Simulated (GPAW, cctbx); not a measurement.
# Structure factors of CsTl by PBE, LDA and r²SCAN

CsTl in the hexagonal space group P6₃/mmc; a = 4.356 Å and c = 12.580 Å. The same cell was run with PBE, LDA and r²SCAN in GPAW, and the bars show how far three structure factors of the conventional cell lie from those by PBE. The geometry is the one relaxed with PBE. Core electrons are frozen as in free atoms, for r²SCAN as in those by PBE.

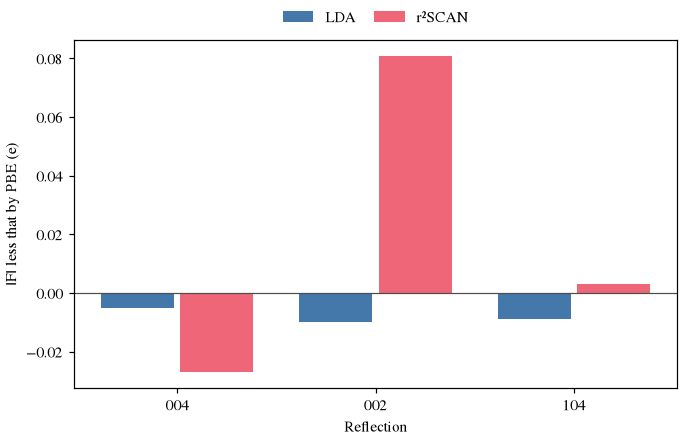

| functional | F(004) (e) | F(002) (e) | F(104) (e) |
| --- | --- | --- | --- |
| PBE | 237.422 | 52.687 | 92.881 |
| LDA | 237.417 | 52.677 | 92.872 |
| r²SCAN | 237.395 | 52.768 | 92.884 |

The largest difference is 0.081 e, by r²SCAN on 002. For comparison, bonding itself changes |F| of 002 by 0.290 e with PBE, so the functional matters on that scale. The structure is taken as given: this run doesn't tell whether it is the form that the compound takes at room conditions.

Unless a measurement is named, the values are calculated.

Wall times of the underlying runs (CsTl), on shared hosts:

| program | run | level | atoms | k-mesh | cutoff | hardware | runs | wall time |
| --- | --- | --- | --- | --- | --- | --- | --- | --- |
| GPAW | SCF and density | PBE | 4 | 6×6×2 | 450 eV | 4 MPI ranks of Intel Xeon Platinum 8488C (Sapphire Rapids) | 1 | 16 s |
| cctbx | structure factors | – | – | – | – | 1 thread of Intel Xeon Platinum 8488C (Sapphire Rapids) | 3 | 0.29 to 0.32 s each |
| GPAW | SCF and density | LDA | 4 | 6×6×2 | 450 eV | 4 MPI ranks of Intel Xeon Platinum 8488C (Sapphire Rapids) | 1 | 22 s |
| GPAW | SCF and density | r2SCAN | 4 | 6×6×2 | 450 eV | 4 MPI ranks of Intel Xeon Platinum 8488C (Sapphire Rapids) | 1 | 44 s |

Each time is that of one step. Some steps read the files of earlier runs, which need not all be listed here.
